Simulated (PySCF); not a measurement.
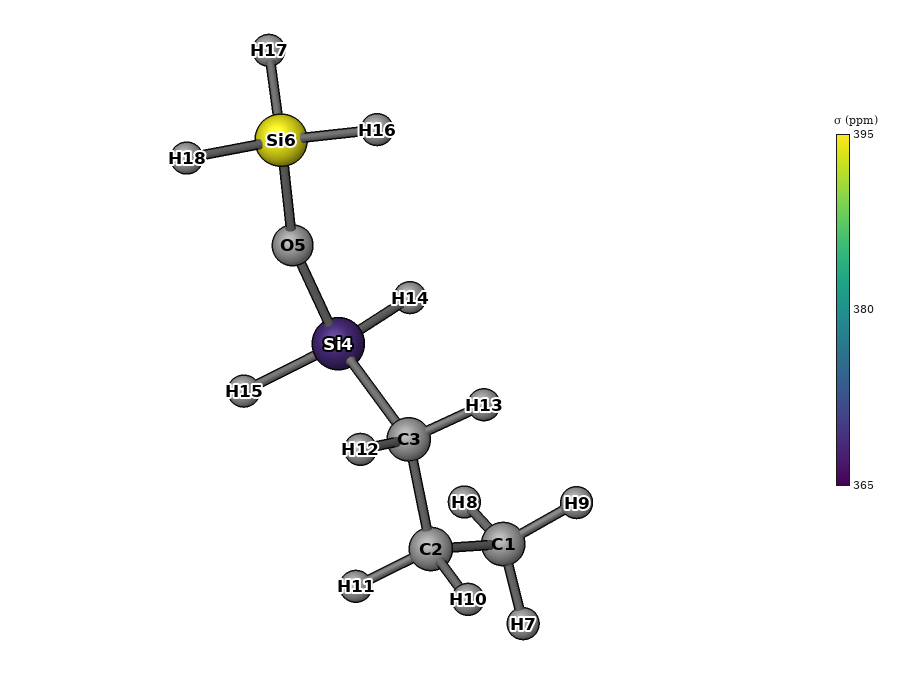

Atoms are coloured by their isotropic NMR shieldings (Si only, the others grey). Geometry: an end point of a reaction path computed with GFN2-xTB. Properties computed with GIAO PBE0/pcSseg-1 NMR shielding, non-relativistic, gas phase (PySCF 2.14.0).

Give the isotropic NMR shieldings of the Si atoms atom by atom.

```
atom  σ (ppm)
 Si4    368.5
 Si6    394.0
```

Cost: the PBE0/pcSseg-1 NMR shielding run behind this (18 atoms in its input) needed 34 s of wall time on one thread of Arm Neoverse N1, with a peak memory of 0.84 GiB. The host was shared with other jobs.
